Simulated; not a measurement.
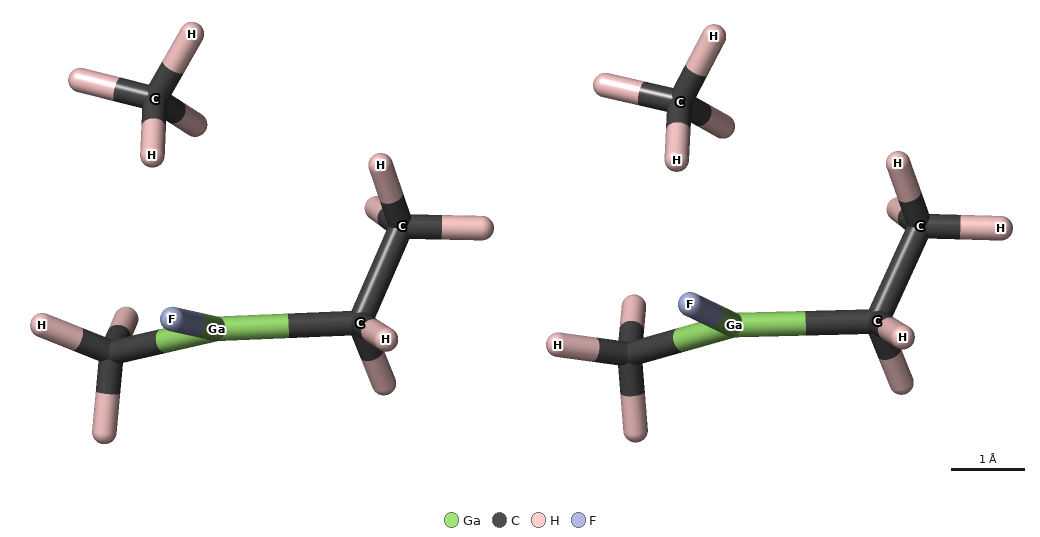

Two geometries of C$_{4}$H$_{12}$FGa, drawn at one scale. One is the start of a relaxation, the other its converged end. A stick model, seen at a tilt.

Level of theory: RKS PBE/def2-SVP. Settings: no spin polarisation; force threshold 0.03 eV/Å; at most 50 steps.

### Which one is relaxed?

The left one is the relaxed one. The run was meant to prepare an end point of a later path (reaction) calculation, from a guessed geometry; whether the relaxed structure still is that end point isn't judged here. The energy falls by 0.063 eV in 10 accepted moves (13 points after the start). The largest force component goes from 1.4 to 0.017 eV/Å. The line search rejected the trial steps at points 9, 11, 12 of the run, counted from 0. The forces were under the threshold at step 4 (counted from 0), but the run went on from there. The largest move after the best rigid fit is that of an H atom, 0.29 Å. By element the largest moves are H 0.29 Å, F 0.21 Å, C 0.08 Å, Ga 0.07 Å. Near-neighbour distances that change, for instance: F–Ga 1.747 → 1.800 Å.

Timing: the PBE/def2-SVP relaxation behind this (18 atoms in its input) took 34 s of wall time on 4 threads of Arm Neoverse V2, with a peak memory of 0.25 GiB. Launch command: `dft run input.yaml --threads 4 --pin off --max-ram 5120MiB --backend cpu --events-out ev --progress --plain --runs-dir out`. The host was shared, and the program was a development build.
